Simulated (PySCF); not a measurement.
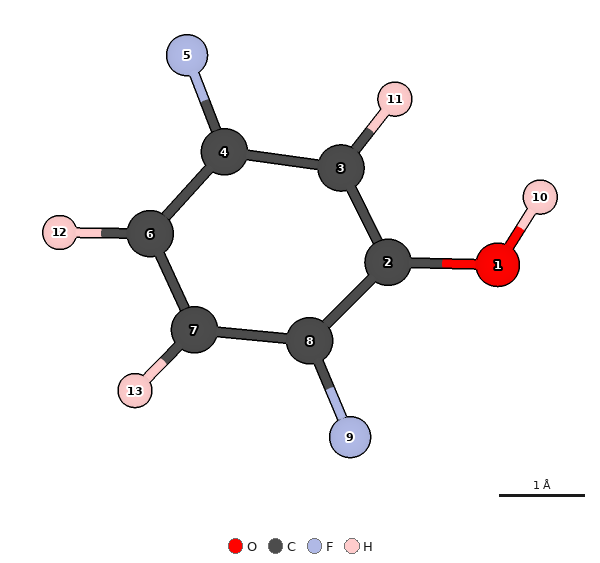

Figure 1. The structure as given in the input (ball-and-stick view, seen at a tilt; atoms are numbered from 1 in the order of the input). Bond lengths as drawn: C–C 1.37 to 1.41 Å, C–F 1.33 Å, C–H 1.07 to 1.09 Å, C–O 1.34 Å and H–O 0.97 Å.

## NMR shielding calculation of C6H4F2O

- system: C6H4F2O (2,5-difluorophenol), SMILES Oc1cc(F)ccc1F
- method: GIAO PBE/pcSseg-1 NMR shielding, non-relativistic, gas phase (PySCF 2.14.0)

The geometry comes from this level: GFN2-xTB, MD frame at 11743.5 fs, 220 K. Figures and captions count atoms from 1; the log counts them from 0 in places.

### Output
```
coarse grid: 12256 points
cycle   1  E = -505.0983577643  dE =  1.551e+00  |g| = 8.694e-01  |ddm| = 3.730e+00
cycle   2  E = -504.8260686318  dE =  2.723e-01  |g| = 1.511e+00  |ddm| = 2.269e+00
cycle   3  E = -505.2195288775  dE = -3.935e-01  |g| = 2.563e-01  |ddm| = 1.608e+00
cycle   4  E = -505.2336095790  dE = -1.408e-02  |g| = 7.231e-02  |ddm| = 2.931e-01
cycle   5  E = -505.2344727866  dE = -8.632e-04  |g| = 3.904e-02  |ddm| = 9.493e-02
cycle   6  E = -505.2348446227  dE = -3.718e-04  |g| = 1.083e-02  |ddm| = 4.726e-02
cycle   7  E = -505.2348690775  dE = -2.445e-05  |g| = 5.960e-03  |ddm| = 1.622e-02
cycle   8  E = -505.2348784094  dE = -9.332e-06  |g| = 7.919e-04  |ddm| = 5.897e-03
final grid: 123152 points
cycle   9  E = -505.3368968030  dE = -2.867e-05  |g| = 1.744e-02  |ddm| = 5.488e-02
cycle  10  E = -505.3366765334  dE =  2.203e-04  |g| = 3.814e-02  |ddm| = 4.813e-02
cycle  11  E = -505.3369553480  dE = -2.788e-04  |g| = 3.528e-03  |ddm| = 3.621e-02
cycle  12  E = -505.3369581203  dE = -2.772e-06  |g| = 1.281e-03  |ddm| = 4.649e-03
cycle  13  E = -505.3369584882  dE = -3.679e-07  |g| = 4.398e-04  |ddm| = 1.667e-03
cycle  14  E = -505.3369585413  dE = -5.308e-08  |g| = 1.048e-04  |ddm| = 5.193e-04
cycle  15  E = -505.3369585439  dE = -2.618e-09  |g| = 2.553e-05  |ddm| = 1.192e-04
cycle  16  E = -505.3369585441  dE = -1.168e-10  |g| = 8.529e-06  |ddm| = 3.037e-05
```

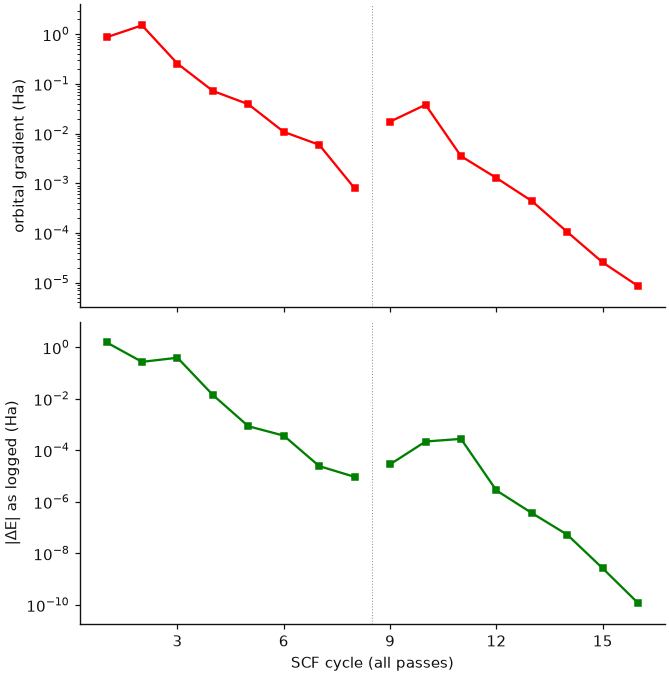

Figure 2. Convergence of the self-consistent field: orbital gradient and size of the energy change against the SCF cycle. The dotted line marks the change from a coarse to the final integration grid. The first 8 cycles use a coarse grid, the final grid takes over at cycle 9, and the field converges after 16 cycles in all.

```
converged SCF energy = -505.3369585441

GIAO shielding tensors (ppm)
atom      isotropic    diamagn.    paramagn.     s11        s22        s33       span
  0 O      211.291     388.876    -177.585    178.707    213.851    241.315     62.608
  1 C       36.039     254.186    -218.147    -23.987     13.339    118.764    142.751
  2 C       69.728     261.838    -192.110      6.976     63.207    139.001    132.025
  3 C       14.380     255.822    -241.442    -61.800     27.957     76.984    138.784
  4 F      274.669     476.340    -201.671    202.748    258.901    362.358    159.610
  5 C       70.165     256.814    -186.649     -5.553     55.920    160.129    165.682
  6 C       63.600     258.093    -194.493    -20.949     51.470    160.279    181.228
  7 C       30.967     245.771    -214.804    -13.015     22.457     83.458     96.473
  8 F      299.401     473.902    -174.500    215.691    259.552    422.960    207.268
  9 H       27.201      31.698      -4.497     20.360     25.232     36.012     15.652
 10 H       25.260      31.035      -5.775     21.843     25.086     28.851      7.008
 11 H       25.059      28.827      -3.768     21.699     26.316     27.162      5.463
 12 H       24.746      31.215      -6.469     21.536     25.212     27.488      5.952
```

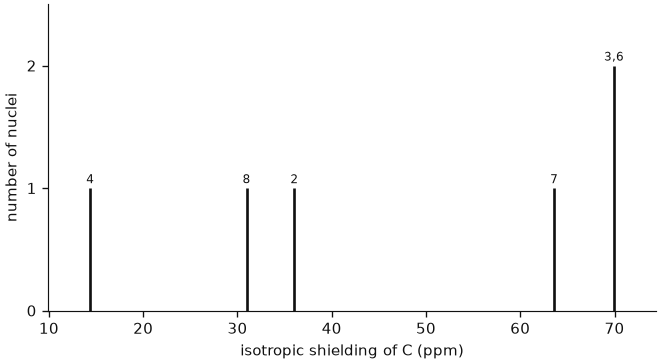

Figure 3. Isotropic shieldings of the carbon nuclei in this fixed geometry, labelled by atom number; shielding grows to the right, so chemical shift grows to the left. The least shielded is C4 (14.4 ppm), the most shielded C6 (70.2 ppm).

This output came from the following input.

### Input
```
{"job": {"kind": "nmr", "xc": "PBE", "basis": "pcSseg-1", "pop": false}, "charge": 0, "multiplicity": 1}
O     -0.432424     2.028323     1.012822
C     -0.367977     0.713266     1.285165
C      0.613134     0.194067     2.125358
C      0.874539    -1.178763     2.298130
F      1.894599    -1.574409     3.055350
C      0.135885    -2.083512     1.540391
C     -0.878407    -1.604042     0.756857
C     -1.074158    -0.242150     0.579627
F     -2.100894     0.188580    -0.152433
H      0.244006     2.570996     1.443446
H      1.258316     0.859904     2.696418
H      0.210616    -3.158584     1.632924
H     -1.419559    -2.326671     0.179749
```

The first line tells a small driver script what to run in PySCF; the rest is the geometry in Å.

Launched with:
```bash
OMP_NUM_THREADS=1 python <driver script> task.json out
```

### Results in brief

- outcome: converged
- total energy: −505.336959 hartree
- HOMO: −5.67 eV
- LUMO: −1.38 eV
- dipole moment: 1.37 D
- isotropic shielding, O: 211.3 ppm
- isotropic shielding, C: 14.4 to 70.2 ppm
- isotropic shielding, F: 274.7 to 299.4 ppm
- isotropic shielding, H: 24.7 to 27.2 ppm
- hardware: 1 CPU thread, shared host
- wall time: 29 s
- peak memory: 0.69 GiB

Hardware: one thread of AMD EPYC 7B13. The machine was shared with other jobs.
